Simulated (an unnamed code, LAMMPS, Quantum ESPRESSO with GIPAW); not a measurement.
# Melt-quench, DFT and GIPAW on a model phosphosilicate glass, part 2 of 3

LAMMPS, the unnamed code and Quantum ESPRESSO with GIPAW; PBE.

So far: Melt and quench; Relaxing the model.

## Step 2: Relaxing the model (continued)

Level of this step: DFT, PBE, plane waves, PAW, scalar-relativistic, relaxation; PAW set soft_1 (unnamed code).

Relaxation path (22 of 31):

```
step  energy less that of the first step (eV)  largest force component (eV/Å)  pressure (GPa)  volume (Å³)
   1                                   0.0000                          2.6050            5.48       334.45
   2                                  -1.0574                          1.7628            2.88       340.45
   4                                  -2.0262                          0.6233            0.13       345.64
   5                                  -2.2494                          0.3322           -0.35       346.79
   7                                  -2.4748                          0.4736           -0.23       344.63
   8                                  -2.5778                          0.3243           -0.26       346.28
  10                                  -2.7054                          0.3026            0.01       345.02
  11                                  -2.7510                          0.3315           -0.08       345.76
  12                                  -2.7835                          0.2944            0.10       346.59
  14                                  -2.8286                          0.4496            0.01       346.04
  15                                  -2.8797                          0.3450           -0.29       344.95
  17                                  -2.9848                          0.2727           -0.11       341.29
  18                                  -3.0294                          0.2467            0.02       341.42
  20                                  -3.0447                          0.2900           -0.13       342.46
  21                                  -3.0485                          0.0648           -0.12       343.21
  22                                  -3.0490                          0.2444            0.19       342.74
 24*                                  -3.2596                          0.0297            0.78       342.66
  25                                  -3.2970                          0.1387            0.49       344.92
  27                                  -3.2972                          0.1957            0.15       348.67
  28                                  -3.3187                          0.0617            0.02       348.73
  30                                  -3.3203                          0.0328           -0.01       348.91
 31*                                  -3.3426                          0.0325            0.04       348.91
```

Relaxation steps marked * repeat the geometry before them on a plane-wave basis chosen anew for their cell, so energy and pressure can jump there. Other such steps can lie between the rows shown. Relaxation steps 19, 22, 27 were tried and not accepted.

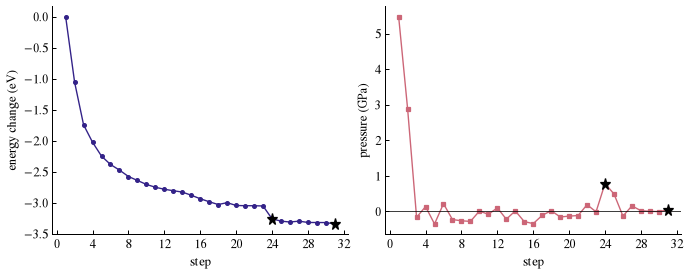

Energy and pressure along the relaxation. Stars mark steps on a basis chosen anew.

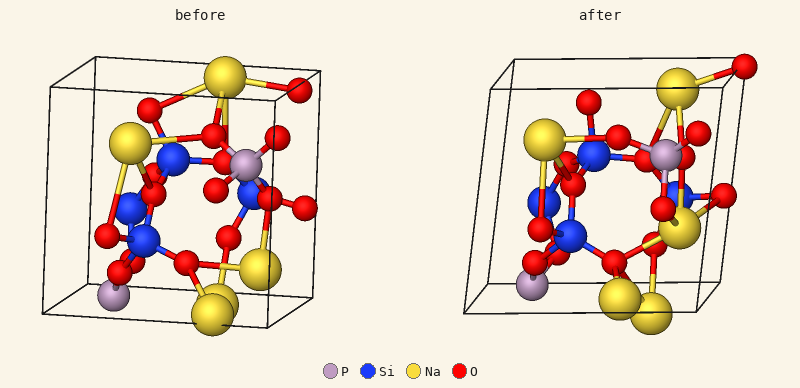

The structure before and after the relaxation, drawn at the same scale.

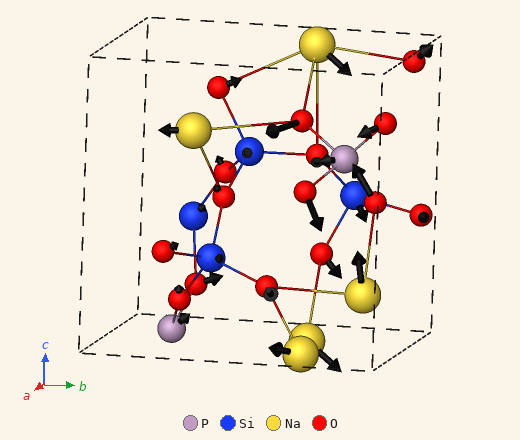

Displacements in the relaxation, scaled, measured against the changing cell; the longest in the cell stands for 1.53 Å. Some periodic images of atoms are drawn too.

```
     cell as run  before  after   change
           a (Å)   6.941  7.076   +1.9 %
           b (Å)   6.941  7.345   +5.8 %
           c (Å)   6.941  6.931   -0.2 %
           α (°)   90.00  80.44  -10.6 %
           β (°)   90.00  88.52   -1.6 %
           γ (°)   90.00  79.18  -12.0 %
volume (Å³/atom)   13.38  13.96   +4.3 %
```

The atoms that moved most (Å, as changes of fractional coordinates times the final cell):

```
atom      dx      dy      dz  length
 O11   1.406  -0.578  -0.151   1.527
 O25  -0.381  -0.612   0.783   1.065
Na10  -0.561  -0.244   0.778   0.990
 O22  -0.258   0.341  -0.891   0.989
 Na8   0.059   0.689  -0.536   0.875
 Na9  -0.341  -0.649   0.030   0.734
 O18  -0.643   0.020  -0.329   0.722
 O23   0.344  -0.494  -0.256   0.655
```

The relaxed structure:

```xyz
25
Lattice="7.0434 0.6782 0.0617 0.6782 7.2898 0.5926 0.0617 0.5926 6.9049" Properties=species:S:1:pos:R:3 pbc="T T T"
P     5.9406    6.5165    5.1148
P     2.6728    1.8954    0.4529
Si    0.6949    1.7856    2.6788
Si    2.4471    3.6164    4.4796
Si    4.6622    3.4113    2.2857
Si    1.1697    5.9627    3.1563
Na    5.8503    2.7548    5.3439
Na    3.0698    6.2477    6.7419
Na    6.7551    5.4168    0.7642
Na    4.1724    6.6715    2.6783
O     6.2782    5.0983    5.6204
O     1.5405    5.4010    1.7382
O     1.4158    2.3937    1.2899
O     3.3820    8.3426    7.6031
O     3.8644    3.2815    3.7404
O     6.1511    2.7712    2.6531
O     2.7625    3.4612    6.1204
O     4.6898    4.7975    1.5704
O     1.9845    5.1513    4.3763
O     1.3015    2.5544    3.9922
O     3.9586    2.2065    1.3046
O     6.5964    6.6191    3.5712
O     6.6176    7.6275    5.9418
O     1.7233    7.5213    3.3854
O     4.4507    6.7360    4.8809
```

## Step 3: Field gradients

Quadrupolar couplings follow from the ground-state density, with its shape near the nuclei restored by PAW, so they come from a single point.

This step: DFT, PBE, plane waves, PAW, scalar-relativistic, field gradients; PAW set soft_1, on the relaxed atoms.

Input file input.yaml:

```yaml
crystal:
  lattice:
    - [7.04342652, 0.67816624, 0.06170462]
    - [0.67816624, 7.28980694, 0.59257991]
    - [0.06170462, 0.59257991, 6.90493143]
  atoms:
    - { symbol: P, position: [0.76357655, 0.76858032, 0.66796719] }
    - { symbol: P, position: [0.3576056, 0.22322295, 0.04324103] }
[... 17 atom lines left out ...]
    - { symbol: O, position: [0.15188928, 0.29141924, 0.55180019] }
    - { symbol: O, position: [0.53754096, 0.23937558, 0.16358768] }
    - { symbol: O, position: [0.85636029, 0.7924379, 0.44153875] }
    - { symbol: O, position: [0.84564492, 0.90463214, 0.77533031] }
    - { symbol: O, position: [0.14626138, 0.98527394, 0.40442961] }
    - { symbol: O, position: [0.54723409, 0.82179072, 0.63145783] }
  symmetry: { detect: false }
kpoints:
  mp_grid: { grid: [2, 2, 2] }
scf:
  occupations: { method: fixed }
hamiltonian:
  xc: pbe
  pseudopotentials: { kind: paw, frozen_core: stored, paw: { folder: soft_1 } }
output:
  forces: true
  stress: true
  efg: { quadrupole_moments_barn: { Na: 0.104, O: -0.02558 } }
  write_density: true
  write_potential: true
  elf: true
  volumetric_format: npy
```

Command:

```bash
dft run input.yaml --threads 4 --pin off --max-ram 16384MiB --backend cpu --events-out ev --progress --plain --runs-dir out
```

Numbers of over 12 decimals in the logs are rounded to 6 here.

What it wrote:

```text
[... set-up, SCF cycles and energies left out ...]
--- PAW observables at the nuclei: V_zz in 10²¹ V/m², potentials from the cell's mean, atoms counted from 1 ---
  atom   1  P  V_zz =    +6.733195   η = 0.1488   by run symmetry: not_imposed
            electrostatic potential = -1488.292214 V   contact ρ = none
  atom   2  P  V_zz =    -5.238083   η = 0.1170   by run symmetry: not_imposed
            electrostatic potential = -1485.416128 V   contact ρ = none
  atom   3  Si V_zz =    +1.976719   η = 0.9298   by run symmetry: not_imposed
            electrostatic potential = -1352.580432 V   contact ρ = none
  atom   4  Si V_zz =    +2.475500   η = 0.9992   by run symmetry: not_imposed
            electrostatic potential = -1352.563411 V   contact ρ = none
  atom   5  Si V_zz =    -5.192770   η = 0.2896   by run symmetry: not_imposed
            electrostatic potential = -1353.432921 V   contact ρ = none
  atom   6  Si V_zz =    -4.605185   η = 0.1695   by run symmetry: not_imposed
            electrostatic potential = -1354.497828 V   contact ρ = none
  atom   7  Na V_zz =    -2.239543   η = 0.1860   by run symmetry: not_imposed   C_q = -5.6318 MHz
            electrostatic potential = -975.981901 V   contact ρ = none
  atom   8  Na V_zz =    -1.538534   η = 0.3952   by run symmetry: not_imposed   C_q = -3.8690 MHz
            electrostatic potential = -977.217242 V   contact ρ = none
  atom   9  Na V_zz =    -2.130613   η = 0.8439   by run symmetry: not_imposed   C_q = -5.3579 MHz
            electrostatic potential = -977.748687 V   contact ρ = none
  atom  10  Na V_zz =    -1.943107   η = 0.9338   by run symmetry: not_imposed   C_q = -4.8863 MHz
            electrostatic potential = -977.172160 V   contact ρ = none
  atom  11  O  V_zz =    +9.599645   η = 0.1388   by run symmetry: not_imposed   C_q = -5.9376 MHz
            electrostatic potential = -620.106261 V   contact ρ = none
  atom  12  O  V_zz =    +4.724547   η = 0.1049   by run symmetry: not_imposed   C_q = -2.9222 MHz
            electrostatic potential = -620.267428 V   contact ρ = none
  atom  13  O  V_zz =   +12.288173   η = 0.3600   by run symmetry: not_imposed   C_q = -7.6005 MHz
            electrostatic potential = -616.668140 V   contact ρ = none
  atom  14  O  V_zz =    +8.127630   η = 0.1449   by run symmetry: not_imposed   C_q = -5.0271 MHz
            electrostatic potential = -618.592124 V   contact ρ = none
  atom  15  O  V_zz =    +9.855806   η = 0.3914   by run symmetry: not_imposed   C_q = -6.0960 MHz
            electrostatic potential = -617.414113 V   contact ρ = none
  atom  16  O  V_zz =   +10.884470   η = 0.1259   by run symmetry: not_imposed   C_q = -6.7323 MHz
            electrostatic potential = -617.298666 V   contact ρ = none
  atom  17  O  V_zz =   +12.958327   η = 0.2131   by run symmetry: not_imposed   C_q = -8.0150 MHz
            electrostatic potential = -616.519882 V   contact ρ = none
  atom  18  O  V_zz =    +5.091537   η = 0.0478   by run symmetry: not_imposed   C_q = -3.1492 MHz
            electrostatic potential = -619.740349 V   contact ρ = none
  atom  19  O  V_zz =    +8.851291   η = 0.4634   by run symmetry: not_imposed   C_q = -5.4747 MHz
            electrostatic potential = -618.033733 V   contact ρ = none
  atom  20  O  V_zz =   +10.235069   η = 0.3934   by run symmetry: not_imposed   C_q = -6.3306 MHz
            electrostatic potential = -617.207694 V   contact ρ = none
  atom  21  O  V_zz =   +12.488018   η = 0.1713   by run symmetry: not_imposed   C_q = -7.7241 MHz
            electrostatic potential = -616.821006 V   contact ρ = none
  atom  22  O  V_zz =   +10.471830   η = 0.5914   by run symmetry: not_imposed   C_q = -6.4771 MHz
            electrostatic potential = -618.430574 V   contact ρ = none
  atom  23  O  V_zz =    +9.132276   η = 0.1905   by run symmetry: not_imposed   C_q = -5.6485 MHz
            electrostatic potential = -620.069793 V   contact ρ = none
  atom  24  O  V_zz =    +9.608359   η = 0.2940   by run symmetry: not_imposed   C_q = -5.9430 MHz
            electrostatic potential = -617.875880 V   contact ρ = none
  atom  25  O  V_zz =    +8.387911   η = 0.3161   by run symmetry: not_imposed   C_q = -5.1881 MHz
            electrostatic potential = -620.282847 V   contact ρ = none
--- Band table (eV; the first three rows and the last of 8) ---
[...]
```

Run time: 6.9 s. Hardware: 4 threads of Arm Neoverse V2, shared host; peak memory 1 GiB; 26 s of CPU time.

The largest coupling is 8.0 MHz, on O17 (bridging P-O-Si).

## Step 4: Ground state in pw.x

The magnetic response is built on the occupied wave functions of its own program, converged tightly since errors pass straight into the currents.

A patched development version of Quantum ESPRESSO. The PAW files were made with ld1.x from the pslibrary 1.0.0 recipes, with GIPAW reconstruction switched on.

Input file scf.in:

```
&control
  calculation = 'scf'
  prefix = 'x'
  outdir = './tmp/'
  pseudo_dir = './'
/
&system
  ibrav = 0
  nat = 25
  ntyp = 4
  ecutwfc = 70
  ecutrho = 420
  nbnd = 76
  nosym = .true.
/
&electrons
  conv_thr = 1.0d-09
  mixing_beta = 0.7
  electron_maxstep = 100
/
ATOMIC_SPECIES
  P 30.974 P.pbe-n-kjpaw_psl.1.0.0-gipaw.UPF
  Si 28.085 Si.pbe-n-kjpaw_psl.1.0.0-gipaw.UPF
  Na 22.990 Na.pbe-spn-kjpaw_psl.1.0.0-gipaw.UPF
  O 15.999 O.pbe-n-kjpaw_psl.1.0.0-gipaw.UPF
CELL_PARAMETERS angstrom
  7.04342652 0.67816624 0.06170462
  0.67816624 7.28980694 0.59257991
  0.06170462 0.59257991 6.90493143
ATOMIC_POSITIONS crystal
  P 0.76357655 0.76858032 0.66796719
  P 0.35760560 0.22322295 0.04324103
  Si 0.07539971 0.20790357 0.36943220
  Si 0.30179805 0.41841267 0.61015061
  Si 0.62216618 0.38630742 0.29230897
  Si 0.08773578 0.77812152 0.38954227
  Na 0.80070046 0.24276649 0.74594143
  Na 0.35565163 0.75007578 0.90883834
  Na 0.89550371 0.65599178 0.04637930
  Na 0.50853145 0.84258919 0.31102367
  O 0.83075779 0.56043378 0.75844341
  O 0.14853439 0.71169567 0.18933241
  O 0.17077528 0.29950941 0.15957986
  O 0.37236671 1.02771479 1.00959283
  O 0.50940762 0.36161114 0.50611944
  O 0.84393422 0.27292205 0.35326581
  O 0.34882357 0.37315780 0.85124427
  O 0.60775221 0.58762450 0.17156436
  O 0.21510716 0.63973165 0.57696622
  O 0.15188928 0.29141924 0.55180019
  O 0.53754096 0.23937558 0.16358768
  O 0.85636029 0.79243790 0.44153875
  O 0.84564492 0.90463214 0.77533031
  O 0.14626138 0.98527394 0.40442961
  O 0.54723409 0.82179072 0.63145783
K_POINTS automatic
  2 2 2 1 1 1
```

Command:

```bash
mpirun -np 4 pw.x -nk 2 -in scf.in > scf.out
```

What it wrote:

```text
bravais-lattice index     =            0
     lattice parameter (alat)  =      13.3722  a.u.
     unit-cell volume          =    2354.5486 (a.u.)^3
     number of atoms/cell      =           25
     number of atomic types    =            4
     number of electrons       =       152.00
     number of Kohn-Sham states=           76
     kinetic-energy cutoff     =      70.0000  Ry
     charge density cutoff     =     420.0000  Ry
     scf convergence threshold =      1.0E-09
     mixing beta               =       0.7000
     number of iterations used =            8  plain     mixing
     Exchange-correlation= SLA-PW-PBX-PBC
                           (   1   4   3   4   0   0   0)
[...]
P                 5.00    30.97400     P ( 1.00)
     Si                4.00    28.08500     Si( 1.00)
     Na                9.00    22.99000     Na( 1.00)
     O                 6.00    15.99900     O ( 1.00)

     No symmetry found
[...]
number of k points=     4
[...]
Dense  grid:   342303 G-vectors     FFT dimensions: (  90,  96,  90)

     Smooth grid:   186309 G-vectors     FFT dimensions: (  72,  75,  72)

     Check: negative core charge=   -0.000001

     Initial potential from superposition of free atoms

     starting charge     151.9723, renormalised to     152.0000
     Starting wfcs are  104 randomized atomic wfcs

     Self-consistent Calculation

     iteration #  1     ecut=    70.00 Ry     beta= 0.70
     Davidson diagonalization with overlap
     ethr =  1.00E-02,  avg # of iterations =  2.0

     total energy              =   -1357.13444751 Ry
     estimated scf accuracy    <       7.86265789 Ry

     iteration #  2     ecut=    70.00 Ry     beta= 0.70
     Davidson diagonalization with overlap
     ethr =  5.17E-03,  avg # of iterations =  7.2

     total energy              =   -1361.04412483 Ry
     estimated scf accuracy    <       4.66550481 Ry

     iteration #  3     ecut=    70.00 Ry     beta= 0.70
     Davidson diagonalization with overlap
     ethr =  3.07E-03,  avg # of iterations =  4.0

     total energy              =   -1361.21996865 Ry
     estimated scf accuracy    <       1.13941719 Ry

     iteration #  4     ecut=    70.00 Ry     beta= 0.70
     Davidson diagonalization with overlap
     ethr =  7.50E-04,  avg # of iterations =  6.0

     total energy              =   -1362.10449819 Ry
     estimated scf accuracy    <       0.30485300 Ry

     iteration #  5     ecut=    70.00 Ry     beta= 0.70
     Davidson diagonalization with overlap
     ethr =  2.01E-04,  avg # of iterations =  4.2

     total energy              =   -1362.15232584 Ry
     estimated scf accuracy    <       0.09456850 Ry

     iteration #  6     ecut=    70.00 Ry     beta= 0.70
     Davidson diagonalization with overlap
     ethr =  6.22E-05,  avg # of iterations = 12.5

     total energy              =   -1362.22973663 Ry
     estimated scf accuracy    <       1.30062097 Ry

[...]
total energy              =   -1362.16163236 Ry
[...]
iteration # 30     ecut=    70.00 Ry     beta= 0.70
     Davidson diagonalization with overlap
     ethr =  7.94E-13,  avg # of iterations = 17.2

     total energy              =   -1362.16163236 Ry
     estimated scf accuracy    <          7.8E-09 Ry

     iteration # 31     ecut=    70.00 Ry     beta= 0.70
     Davidson diagonalization with overlap
     ethr =  7.94E-13,  avg # of iterations =  2.0

     total energy              =   -1362.16163236 Ry
     estimated scf accuracy    <          4.6E-09 Ry

     iteration # 32     ecut=    70.00 Ry     beta= 0.70
     Davidson diagonalization with overlap
     ethr =  7.94E-13,  avg # of iterations =  9.5

     End of self-consistent calculation
     [one-electron energies left out]

!    total energy              =   -1362.16163236 Ry
     total all-electron energy =     -7248.049011 Ry
     estimated scf accuracy    <          3.6E-10 Ry

     The total energy is the sum of the following terms:
     one-electron contribution =    -589.43939625 Ry
     hartree contribution      =     373.77571503 Ry
     xc contribution           =    -206.96103199 Ry
     ewald contribution        =    -509.03222029 Ry
     one-center paw contrib.   =    -430.50469886 Ry

     convergence has been achieved in  32 iterations
[...]
JOB DONE.
```

[end of part 2 of 3]

[Banner, clock, file and message-heading lines were taken out of the pw.x and gipaw.x logs.]

[Logs are printed without paths, hosts, clocks, repeated set-up lines and the standing remarks that a program may print on its own settings, such as how far it seeks lower states.]

[Hosts, paths, dates, database ids (printed as entryN), source tags and the programs' standing remarks are cut or masked in the printed files.]

[Where a shifted k mesh is named, it is that of the shielding runs; field gradients and relaxations by the unnamed code can have run on the unshifted mesh.]

[This study's Quantum ESPRESSO runs used a patched development version (8.0dev).]
